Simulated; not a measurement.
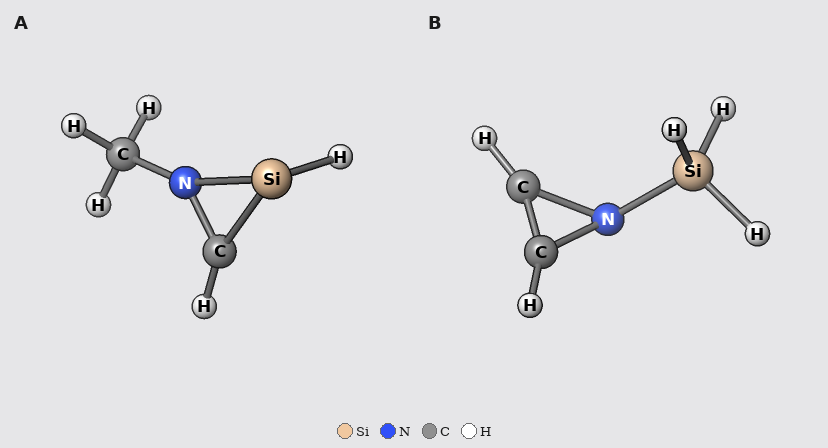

2 stationary structures of one formula. Geometries: PBE0-D4/def2-TZVP. Electronic energies: B3LYP-D4/def2-TZVPP, without zero-point energy. No frequency run is at hand to confirm each as a minimum. Each is one conformer, not always the lowest.

Question: Which is lowest in energy, and by how much?

Answer: A is lowest; B lies 130.9 kJ/mol above it.

Give E(B) − E(A) in kJ/mol at these levels too: RHF-CCSD(T) (frozen core)/def2-TZVPP; PBE0-D4/def2-TZVPP; PBE-D4/def2-TZVPP; r2SCAN-D4/def2-TZVPP; ωB97M-V/def2-TZVPP; PBE0-D4/def2-TZVP; B3LYP-D4/def2-TZVPP.

```csv
level,E(B) − E(A) (kJ/mol)
RHF-CCSD(T) (frozen core)/def2-TZVPP,+124.6
PBE0-D4/def2-TZVPP,+133.6
PBE-D4/def2-TZVPP,+134.8
r2SCAN-D4/def2-TZVPP,+124.1
ωB97M-V/def2-TZVPP,+130.9
PBE0-D4/def2-TZVP,+132.5
B3LYP-D4/def2-TZVPP,+130.9
```

Timing: 14 timed runs behind this (inputs of 9 atoms) took 5.5 s to 1.9 min of wall time each (median 8 s), on 2 threads of Intel Xeon at 2.5 GHz. The hosts were shared, so the times are rough. The program was a development build.
